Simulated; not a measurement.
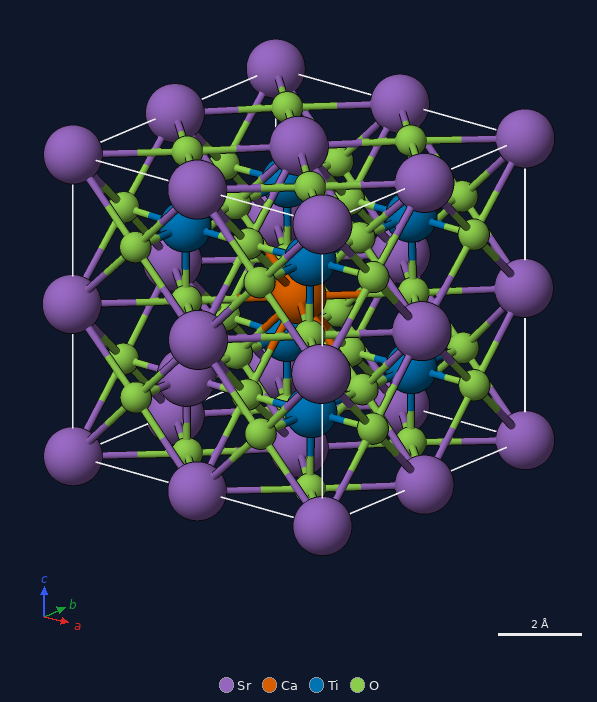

*The input geometry (ball-and-stick view of the cell of the calculation, seen at an oblique angle).*

## Geometry relaxation, with input and output: Sr8CaTi7O24 (part 1 of 2)

System: Sr8CaTi7O24 (defect cell, 40 atoms in the cell).
Method: DFT, PBEsol, PAW, plane waves.

### The program's output
```
Pseudopotentials: kind: paw
Functional definition: PBEsol
  exchange = pbesol_x
  correlation = pbesol_c
Crystal: 40 atoms, lattice volume = 471.423 Å³
Basis set: ecut = 420 eV, 9171 PW (Γ), exchange–correlation on 108×108×108 points (8 copies of the dense FFT grid, shifted against one another)
Bands: 199, of which v1, the nominal top of the filled ones, is band 159 counted from 1 (158 counted from 0)
Symmetry: 1 space group operations
k-points: 1
Non-local potential: Sr, projectors of the file, l = 0: 3, l = 1: 2, l = 2: 2
Non-local potential: Ca, projectors of the file, l = 0: 3, l = 1: 2, l = 2: 2
Non-local potential: Ti, projectors of the file, l = 0: 3, l = 1: 2, l = 2: 3, l = 3: 1
Non-local potential: O, projectors of the file, l = 0: 2, l = 1: 2, l = 2: 1
PAW form: soft (Blöchl's): semilocal exchange-correlation on the pseudo side does not see the compensation charge
PAW frozen core: Sr, regenerated for the run's functional, and the local potential with it (the file was generated under x = pbe(κ = 0.804, μ = 0.2195149727645171), c = pbe(β = 0.06672455060314922))
PAW frozen core: Ca, regenerated for the run's functional, and the local potential with it (the file was generated under x = pbe(κ = 0.804, μ = 0.2195149727645171), c = pbe(β = 0.06672455060314922))
PAW frozen core: Ti, regenerated for the run's functional, and the local potential with it (the file was generated under x = pbe(κ = 0.804, μ = 0.2195149727645171), c = pbe(β = 0.06672455060314922))
PAW frozen core: O, regenerated for the run's functional, and the local potential with it (the file was generated under x = pbe(κ = 0.804, μ = 0.2195149727645171), c = pbe(β = 0.06672455060314922))
PAW one-centre angular grid: Sr, 110 points (default); XC on 64 Gauss nodes
PAW one-centre angular grid: Ca, 110 points (default); XC on 64 Gauss nodes
PAW one-centre angular grid: Ti, 590 points (default); XC on 64 Gauss nodes
PAW one-centre angular grid: O, 110 points (default); XC on 64 Gauss nodes
Initial density: superposition of atomic densities (neutral atoms: chi_scale 0, normalization atom), corrected by the library's trained network
Initial wavefunctions: pseudopotential atomic-orbital guess
Functional: x = pbesol(κ = 0.804, μ = 0.12345679012345678), c = pbesol(β = 0.046)
SCF iter   1: F=—  HF=-60563.792278 eV  |F-HF|=—  |Δ(HF+E_count)|=         —  Δρ=2.59e-2  dr2=5.15e0  ethr=1.77e-3  ⟨swp⟩=6.0  Hψ=891  notcnv=0  defer=13
preconditioner: auto → Resta (q_TF=auto, 2.555 Å⁻¹)  ε∞=5.7  [insulator: Δε(μ)=0.071 eV  Ē_g=12.386 eV  σ=0.010 eV  W_gap=0.94  n_scr=146 (ndim 8)  ℏωp=26.7 eV  f_vac=0.000  D(μ)=10.95/eV (n_scr^D=80)  ε∞_Penn≈5.7]
SCF iter   2: F=—  HF=-60563.295406 eV  |F-HF|=—  |Δ(HF+E_count)|=   4.97e-1  Δρ=3.59e-2  dr2=7.23e0  ethr=1.62e-3  ⟨swp⟩=2.0  Hψ=232  notcnv=0  defer=24
SCF iter   3: F=—  HF=-60563.206307 eV  |F-HF|=—  |Δ(HF+E_count)|=   8.91e-2  Δρ=2.00e-2  dr2=2.28e0  ethr=1.62e-3  ⟨swp⟩=1.0  Hψ=166  notcnv=0  defer=24
SCF iter   4: F=—  HF=-60563.092313 eV  |F-HF|=—  |Δ(HF+E_count)|=   1.14e-1  Δρ=1.73e-2  dr2=1.68e0  ethr=7.17e-4  ⟨swp⟩=1.0  Hψ=229  notcnv=0  defer=33
SCF iter   5: F=—  HF=-60562.973272 eV  |F-HF|=—  |Δ(HF+E_count)|=   1.19e-1  Δρ=1.05e-2  dr2=6.40e-1  ethr=5.29e-4  ⟨swp⟩=2.0  Hψ=172  notcnv=0  defer=33
SCF iter   6: F=—  HF=-60562.966645 eV  |F-HF|=—  |Δ(HF+E_count)|=   6.63e-3  Δρ=4.87e-3  dr2=9.50e-2  ethr=2.01e-4  ⟨swp⟩=1.0  Hψ=229  notcnv=0  defer=33
SCF iter   7: F=—  HF=-60562.964991 eV  |F-HF|=—  |Δ(HF+E_count)|=   1.65e-3  Δρ=3.79e-3  dr2=8.79e-2  ethr=2.99e-5  ⟨swp⟩=2.0  Hψ=172  notcnv=0  defer=33
SCF iter   8: F=—  HF=-60562.965429 eV  |F-HF|=—  |Δ(HF+E_count)|=   4.38e-4  Δρ=5.56e-3  dr2=1.84e-1  ethr=2.76e-5  ⟨swp⟩=1.0  Hψ=166  notcnv=0  defer=33
SCF iter   9: F=—  HF=-60562.965065 eV  |F-HF|=—  |Δ(HF+E_count)|=   3.64e-4  Δρ=4.86e-3  dr2=1.39e-1  ethr=2.76e-5  ⟨swp⟩=1.0  Hψ=166  notcnv=0  defer=33
SCF iter  10: F=—  HF=-60562.964010 eV  |F-HF|=—  |Δ(HF+E_count)|=   1.05e-3  Δρ=1.50e-3  dr2=1.27e-2  ethr=2.76e-5  ⟨swp⟩=1.0  Hψ=166  notcnv=0  defer=33
SCF iter  11: F=—  HF=-60562.963668 eV  |F-HF|=—  |Δ(HF+E_count)|=   3.42e-4  Δρ=1.85e-3  dr2=2.08e-2  ethr=4.00e-6  ⟨swp⟩=1.0  Hψ=166  notcnv=0  defer=33
SCF iter  12: F=—  HF=-60562.963581 eV  |F-HF|=—  |Δ(HF+E_count)|=   8.76e-5  Δρ=1.41e-3  dr2=1.19e-2  ethr=4.00e-6  ⟨swp⟩=1.0  Hψ=166  notcnv=0  defer=33
SCF iter  13: F=—  HF=-60562.963472 eV  |F-HF|=—  |Δ(HF+E_count)|=   1.08e-4  Δρ=2.12e-4  dr2=3.45e-4  ethr=3.74e-6  ⟨swp⟩=1.0  Hψ=166  notcnv=0  defer=33
SCF iter  14: F=—  HF=-60562.963466 eV  |F-HF|=—  |Δ(HF+E_count)|=   5.95e-6  Δρ=1.02e-4  dr2=7.77e-5  ethr=1.08e-7  ⟨swp⟩=1.0  Hψ=166  notcnv=0  defer=33
SCF iter  15: F=—  HF=-60562.963464 eV  |F-HF|=—  |Δ(HF+E_count)|=   2.04e-6  Δρ=6.70e-5  dr2=2.87e-5  ethr=2.44e-8  ⟨swp⟩=1.0  Hψ=166  notcnv=0  defer=33
SCF iter  16: F=-60562.963463 eV  HF=-60562.963464 eV  |F-HF|=7.21e-7  |Δ(HF+E_count)|=   1.90e-7  Δρ=2.01e-5  dr2=1.06e-6  ethr=7.08e-9  ⟨swp⟩=22.0  Hψ=1916  notcnv=0
SCF 1 converged in 16 iterations: F = -60562.963463 eV  dr2 = 1.06e-6
  greatest PAW one-centre occupation: 0.999 electrons in one spin orbital (limit 2), on the Ti atom at site 14 (counted from 0), in its partial waves of l = 0
relax step   1: F+E_penalty+E_count = -60562.96346338 eV  Δ(F+E_penalty+E_count) = +0.000e0 eV  max|allowed force component| = 7.659e0 eV/Å  Δτ_max = 0.0000 Å  (16 SCF iters, dr2 threshold 2.25e-5 eV, accepted)
Initial density: handed on by an earlier stage of this run
Initial wavefunctions: those handed on with the density
SCF iter   1: F=—  HF=-60566.815889 eV  |F-HF|=—  |Δ(HF+E_count)|=         —  Δρ=3.52e-2  dr2=1.03e1  ethr=3.10e-3  ⟨swp⟩=5.0  Hψ=492  notcnv=0  defer=21
preconditioner: auto → Resta (q_TF=auto, 2.555 Å⁻¹)  ε∞=5.4  [insulator: Δε(μ)=0.071 eV  Ē_g=12.717 eV  σ=0.010 eV  W_gap=0.94  n_scr=146 (ndim 8)  ℏωp=26.7 eV  f_vac=0.000  D(μ)=11.10/eV (n_scr^D=80)  ε∞_Penn≈5.4]
SCF iter   2: F=—  HF=-60566.240965 eV  |F-HF|=—  |Δ(HF+E_count)|=   5.75e-1  Δρ=3.19e-2  dr2=5.93e0  ethr=3.10e-3  ⟨swp⟩=1.0  Hψ=229  notcnv=0  defer=27
relax step   2: F+E_penalty+E_count = -60565.90358119 eV  Δ(F+E_penalty+E_count) = -2.940e0 eV  max|allowed force component| = 3.080e0 eV/Å  Δτ_max = 0.1783 Å  (13 SCF iters, dr2 threshold 1.00e-4 eV, accepted)
preconditioner: auto → Resta (q_TF=auto, 2.555 Å⁻¹)  ε∞=5.4  [insulator: Δε(μ)=0.135 eV  Ē_g=12.761 eV  σ=0.010 eV  W_gap=1.00  n_scr=146 (ndim 8)  ℏωp=26.7 eV  f_vac=0.000  D(μ)=0.46/eV (n_scr^D=0)  ε∞_Penn≈5.4]
relax step   3: F+E_penalty+E_count = -60566.65566638 eV  Δ(F+E_penalty+E_count) = -7.521e-1 eV  max|allowed force component| = 9.030e-1 eV/Å  Δτ_max = 0.2000 Å  (12 SCF iters, dr2 threshold 1.00e-4 eV, accepted)
preconditioner: auto → Resta (q_TF=auto, 2.555 Å⁻¹)  ε∞=5.4  [insulator: Δε(μ)=0.059 eV  Ē_g=12.800 eV  σ=0.010 eV  W_gap=0.90  n_scr=146 (ndim 8)  ℏωp=26.7 eV  f_vac=0.000  D(μ)=19.33/eV (n_scr^D=170)  ε∞_Penn≈5.4]
relax step   4: F+E_penalty+E_count = -60567.04179867 eV  Δ(F+E_penalty+E_count) = -3.861e-1 eV  max|allowed force component| = 5.976e-1 eV/Å  Δτ_max = 0.2000 Å  (9 SCF iters, dr2 threshold 7.01e-5 eV, accepted)
preconditioner: auto → Resta (q_TF=auto, 2.555 Å⁻¹)  ε∞=5.4  [insulator: Δε(μ)=0.043 eV  Ē_g=12.778 eV  σ=0.010 eV  W_gap=0.79  n_scr=146 (ndim 8)  ℏωp=26.7 eV  f_vac=0.000  D(μ)=38.24/eV (n_scr^D=460)  ε∞_Penn≈5.4]
preconditioner: auto → Kerker (q_TF=auto, 2.555 Å⁻¹)  [metal: Δε(μ)=0.018 eV  Ē_g=12.772 eV  σ=0.010 eV  W_gap=0.42  n_scr=146 (ndim 8)  ℏωp=26.7 eV  f_vac=0.000  D(μ)=82.63/eV (n_scr^D=1364)]
relax step   5: F+E_penalty+E_count = -60567.50802757 eV  Δ(F+E_penalty+E_count) = -4.662e-1 eV  max|allowed force component| = 5.409e-1 eV/Å  Δτ_max = 0.1981 Å  (10 SCF iters, dr2 threshold 3.07e-5 eV, accepted)
preconditioner: auto → Resta (q_TF=auto, 2.555 Å⁻¹)  ε∞=5.4  [insulator: Δε(μ)=0.102 eV  Ē_g=12.753 eV  σ=0.010 eV  W_gap=0.99  n_scr=146 (ndim 8)  ℏωp=26.7 eV  f_vac=0.001  D(μ)=2.47/eV (n_scr^D=6)  ε∞_Penn≈5.4]
relax step   6: F+E_penalty+E_count = -60567.98303055 eV  Δ(F+E_penalty+E_count) = -4.750e-1 eV  max|allowed force component| = 5.411e-1 eV/Å  Δτ_max = 0.1935 Å  (11 SCF iters, dr2 threshold 1.00e-4 eV, accepted)
eigensolver tolerance schedule calibrated: the retry pair's looser diagonalisation under-reported the residual by θ = 0.17 (0.13/decade); ethr = c·dr2/N_el runs at the constant in force after the calibration composes with the one it found (an armed cap, an earlier calibration), c = 6.3e-2
preconditioner: auto → Resta (q_TF=auto, 2.555 Å⁻¹)  ε∞=5.4  [insulator: Δε(μ)=0.045 eV  Ē_g=12.715 eV  σ=0.010 eV  W_gap=0.81  n_scr=146 (ndim 8)  ℏωp=26.7 eV  f_vac=0.000  D(μ)=34.68/eV (n_scr^D=388)  ε∞_Penn≈5.4]
relax step   7: F+E_penalty+E_count = -60568.37155272 eV  Δ(F+E_penalty+E_count) = -3.885e-1 eV  max|allowed force component| = 4.925e-1 eV/Å  Δτ_max = 0.2000 Å  (9 SCF iters, dr2 threshold 1.00e-4 eV, accepted)
preconditioner: auto → Resta (q_TF=auto, 2.555 Å⁻¹)  ε∞=5.4  [insulator: Δε(μ)=0.060 eV  Ē_g=12.688 eV  σ=0.010 eV  W_gap=0.90  n_scr=146 (ndim 8)  ℏωp=26.7 eV  f_vac=0.000  D(μ)=19.37/eV (n_scr^D=170)  ε∞_Penn≈5.4]
relax step   8: F+E_penalty+E_count = -60568.60387077 eV  Δ(F+E_penalty+E_count) = -2.323e-1 eV  max|allowed force component| = 4.299e-1 eV/Å  Δτ_max = 0.1940 Å  (9 SCF iters, dr2 threshold 1.00e-4 eV, accepted)
preconditioner: auto → Resta (q_TF=auto, 2.555 Å⁻¹)  ε∞=5.4  [insulator: Δε(μ)=0.150 eV  Ē_g=12.680 eV  σ=0.010 eV  W_gap=1.00  n_scr=146 (ndim 8)  ℏωp=26.7 eV  f_vac=0.000  D(μ)=0.22/eV (n_scr^D=0)  ε∞_Penn≈5.4]
relax step   9: F+E_penalty+E_count = -60568.68302563 eV  Δ(F+E_penalty+E_count) = -7.915e-2 eV  max|allowed force component| = 4.380e-1 eV/Å  Δτ_max = 0.2000 Å  (9 SCF iters, dr2 threshold 1.00e-4 eV, accepted)
preconditioner: auto → Resta (q_TF=auto, 2.555 Å⁻¹)  ε∞=5.4  [insulator: Δε(μ)=0.106 eV  Ē_g=12.688 eV  σ=0.010 eV  W_gap=0.99  n_scr=146 (ndim 8)  ℏωp=26.7 eV  f_vac=0.000  D(μ)=1.97/eV (n_scr^D=6)  ε∞_Penn≈5.4]
relax step  10: F+E_penalty+E_count = -60568.74248088 eV  Δ(F+E_penalty+E_count) = -5.946e-2 eV  max|allowed force component| = 3.759e-1 eV/Å  Δτ_max = 0.2000 Å  (8 SCF iters, dr2 threshold 1.00e-4 eV, accepted)
preconditioner: auto → Resta (q_TF=auto, 2.555 Å⁻¹)  ε∞=5.4  [insulator: Δε(μ)=0.112 eV  Ē_g=12.673 eV  σ=0.010 eV  W_gap=0.99  n_scr=146 (ndim 8)  ℏωp=26.7 eV  f_vac=0.000  D(μ)=1.47/eV (n_scr^D=0)  ε∞_Penn≈5.4]
relax step  11: F+E_penalty+E_count = -60568.82721320 eV  Δ(F+E_penalty+E_count) = -8.473e-2 eV  max|allowed force component| = 2.527e-1 eV/Å  Δτ_max = 0.2000 Å  (9 SCF iters, dr2 threshold 1.00e-4 eV, accepted)
preconditioner: auto → Resta (q_TF=auto, 2.555 Å⁻¹)  ε∞=5.4  [insulator: Δε(μ)=0.096 eV  Ē_g=12.698 eV  σ=0.010 eV  W_gap=0.98  n_scr=146 (ndim 8)  ℏωp=26.7 eV  f_vac=0.001  D(μ)=3.26/eV (n_scr^D=6)  ε∞_Penn≈5.4]
relax step  12: F+E_penalty+E_count = -60568.83533853 eV  Δ(F+E_penalty+E_count) = -8.125e-3 eV  max|allowed force component| = 1.212e-1 eV/Å  Δτ_max = 0.0474 Å  (7 SCF iters, dr2 threshold 2.89e-5 eV, accepted)
preconditioner: auto → Resta (q_TF=auto, 2.555 Å⁻¹)  ε∞=5.4  [insulator: Δε(μ)=0.092 eV  Ē_g=12.691 eV  σ=0.010 eV  W_gap=0.98  n_scr=146 (ndim 8)  ℏωp=26.7 eV  f_vac=0.000  D(μ)=3.87/eV (n_scr^D=18)  ε∞_Penn≈5.4]
relax step  13: F+E_penalty+E_count = -60568.84799393 eV  Δ(F+E_penalty+E_count) = -1.266e-2 eV  max|allowed force component| = 5.358e-2 eV/Å  Δτ_max = 0.0341 Å  (8 SCF iters, dr2 threshold 3.38e-6 eV, accepted)
preconditioner: auto → Resta (q_TF=auto, 2.555 Å⁻¹)  ε∞=5.4  [insulator: Δε(μ)=0.087 eV  Ē_g=12.689 eV  σ=0.010 eV  W_gap=0.97  n_scr=146 (ndim 8)  ℏωp=26.7 eV  f_vac=0.000  D(μ)=5.14/eV (n_scr^D=26)  ε∞_Penn≈5.4]
SCF iter   4: F=—  HF=-60568.848673 eV  |F-HF|=—  |Δ(HF+E_count)|=   3.15e-4  Δρ=3.20e-4  dr2=6.95e-4  ethr=1.24e-6  ⟨swp⟩=1.0  Hψ=166  notcnv=0  defer=33
SCF iter   5: F=—  HF=-60568.848632 eV  |F-HF|=—  |Δ(HF+E_count)|=   4.19e-5  Δρ=2.11e-4  dr2=3.72e-4  ethr=2.19e-7  ⟨swp⟩=1.0  Hψ=166  notcnv=0  defer=33
SCF iter   6: F=—  HF=-60568.848628 eV  |F-HF|=—  |Δ(HF+E_count)|=   3.66e-6  Δρ=9.33e-5  dr2=8.15e-5  ethr=1.17e-7  ⟨swp⟩=1.0  Hψ=166  notcnv=0  defer=33
SCF iter   7: F=—  HF=-60568.849101 eV  |F-HF|=—  |Δ(HF+E_count)|=   4.73e-4  Δρ=4.78e-5  dr2=2.09e-5  ethr=2.56e-8  ⟨swp⟩=2.0  Hψ=167  notcnv=0  defer=33
SCF iter   8: F=—  HF=-60568.849100 eV  |F-HF|=—  |Δ(HF+E_count)|=   5.49e-7  Δρ=1.70e-5  dr2=2.77e-6  ethr=6.58e-9  ⟨swp⟩=1.0  Hψ=166  notcnv=0  defer=33
SCF iter   9: F=—  HF=-60568.849100 eV  |F-HF|=—  |Δ(HF+E_count)|=   8.26e-8  Δρ=7.02e-6  dr2=4.60e-7  ethr=8.72e-10  ⟨swp⟩=1.0  Hψ=166  notcnv=0  defer=33
SCF iter  10: F=-60568.849100 eV  HF=-60568.849100 eV  |F-HF|=3.23e-8  |Δ(HF+E_count)|=   9.70e-9  Δρ=2.00e-6  dr2=3.59e-8  ethr=3.14e-11  ⟨swp⟩=17.0  Hψ=1542  notcnv=0
SCF 14 converged in 10 iterations: F = -60568.849100 eV  dr2 = 3.59e-8
  greatest PAW one-centre occupation: 0.999 electrons in one spin orbital (limit 2), on the Ti atom at site 15 (counted from 0), in its partial waves of l = 0
relax step  14: F+E_penalty+E_count = -60568.84910017 eV  Δ(F+E_penalty+E_count) = -1.106e-3 eV  max|allowed force component| = 5.861e-2 eV/Å  Δτ_max = 0.0197 Å  (10 SCF iters, accepted)
SCF iter   1: F=—  HF=-60568.854964 eV  |F-HF|=—  |Δ(HF+E_count)|=         —  Δρ=4.82e-3  dr2=1.72e-1  ethr=1.20e-4  ⟨swp⟩=2.0  Hψ=302  notcnv=0  defer=33
preconditioner: auto → Resta (q_TF=auto, 2.555 Å⁻¹)  ε∞=5.4  [insulator: Δε(μ)=0.090 eV  Ē_g=12.689 eV  σ=0.010 eV  W_gap=0.98  n_scr=146 (ndim 8)  ℏωp=26.7 eV  f_vac=0.000  D(μ)=4.41/eV (n_scr^D=18)  ε∞_Penn≈5.4]
SCF iter   2: F=—  HF=-60568.851139 eV  |F-HF|=—  |Δ(HF+E_count)|=   3.83e-3  Δρ=1.95e-3  dr2=9.07e-3  ethr=5.41e-5  ⟨swp⟩=1.0  Hψ=229  notcnv=0  defer=33
SCF iter   3: F=—  HF=-60568.850335 eV  |F-HF|=—  |Δ(HF+E_count)|=   8.04e-4  Δρ=8.22e-4  dr2=6.07e-3  ethr=2.85e-6  ⟨swp⟩=1.0  Hψ=166  notcnv=0  defer=33
SCF iter   4: F=—  HF=-60568.849909 eV  |F-HF|=—  |Δ(HF+E_count)|=   4.26e-4  Δρ=5.20e-4  dr2=2.62e-3  ethr=1.91e-6  ⟨swp⟩=1.0  Hψ=166  notcnv=0  defer=33
SCF iter   5: F=—  HF=-60568.849792 eV  |F-HF|=—  |Δ(HF+E_count)|=   1.16e-4  Δρ=2.74e-4  dr2=7.22e-4  ethr=8.25e-7  ⟨swp⟩=1.0  Hψ=166  notcnv=0  defer=33
SCF iter   6: F=—  HF=-60568.849754 eV  |F-HF|=—  |Δ(HF+E_count)|=   3.80e-5  Δρ=1.12e-4  dr2=1.20e-4  ethr=2.27e-7  ⟨swp⟩=1.0  Hψ=166  notcnv=0  defer=33
SCF iter   7: F=—  HF=-60568.849775 eV  |F-HF|=—  |Δ(HF+E_count)|=   2.07e-5  Δρ=3.34e-5  dr2=8.80e-6  ethr=3.77e-8  ⟨swp⟩=1.0  Hψ=166  notcnv=0  defer=33
SCF iter   8: F=—  HF=-60568.850284 eV  |F-HF|=—  |Δ(HF+E_count)|=   5.09e-4  Δρ=1.24e-5  dr2=8.87e-7  ethr=2.77e-9  ⟨swp⟩=2.0  Hψ=320  notcnv=0  defer=33
SCF iter   9: F=-60568.850284 eV  HF=-60568.850284 eV  |F-HF|=4.83e-8  |Δ(HF+E_count)|=   5.10e-9  Δρ=3.74e-6  dr2=6.31e-8  ethr=3.14e-11  ⟨swp⟩=16.0  Hψ=1638  notcnv=0
SCF 15 converged in 9 iterations: F = -60568.850284 eV  dr2 = 6.31e-8
relax step  15: F+E_penalty+E_count = -60568.85028422 eV  Δ(F+E_penalty+E_count) = -1.184e-3 eV  max|allowed force component| = 2.879e-2 eV/Å  Δτ_max = 0.0180 Å  (9 SCF iters, accepted)
```

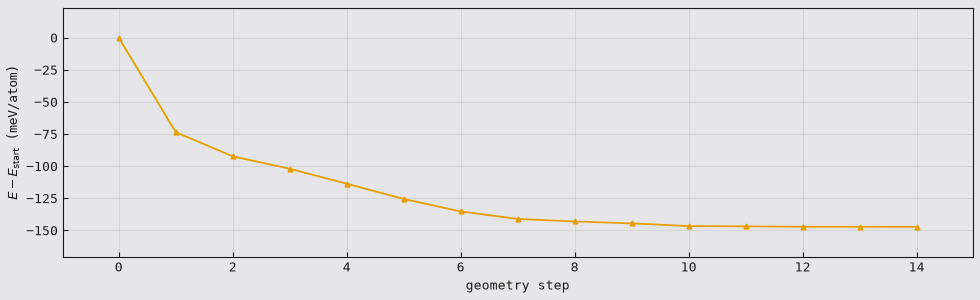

*Progress of the relaxation, step by step (the first geometry is step 0 here and step 1 in the log).*

Run time: the PBEsol relaxation behind this (40 atoms in its input) took 41 s on 8 threads of Intel Xeon Platinum 8375C. The command was `dft run in.yaml --threads 8 --pin off --max-ram 13300MiB --runs-dir r --events-out ev --progress --plain`. The host was shared with other jobs. The program was a development build.
